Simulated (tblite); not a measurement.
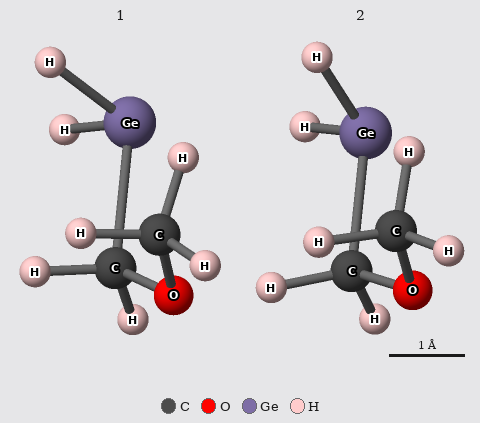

Two geometries of C₂H₇GeO (multiplicity 2), drawn at one scale. One is the start of a relaxation, the other its converged end. A ball-and-stick model, seen from a free direction.

The calculation used GFN2-xTB geometry optimisation, gas phase in tblite. 

Which of the two is the end point?

Answer. Structure 1 is the relaxed one. An H atom moves most after the best rigid fit: 0.42 Å. Largest moves by element: H 0.42 Å, Ge 0.17 Å, C 0.09 Å, O 0.07 Å. Among the contacts that change: C–Ge 1.951 → 2.076 Å, C–O 1.359 → 1.401 Å, Ge–H 1.542 → 1.579 Å, C–H 1.117 → 1.088 Å. Among the angles between lasting bonds that change: H–Ge–H 106.1° → 95.6°, C–Ge–H 112.9° → 103.7°, Ge–C–H 109.8° → 101.6°. Over 65 geometry steps the energy falls by 0.342 eV.

Timing: the GFN2-xTB geometry optimisation behind this (11 atoms in its input) took 0.19 s (wall time) on one thread of Arm Neoverse V2, with a peak memory of 0.18 GiB. The host was shared with other jobs, which can slow a run.
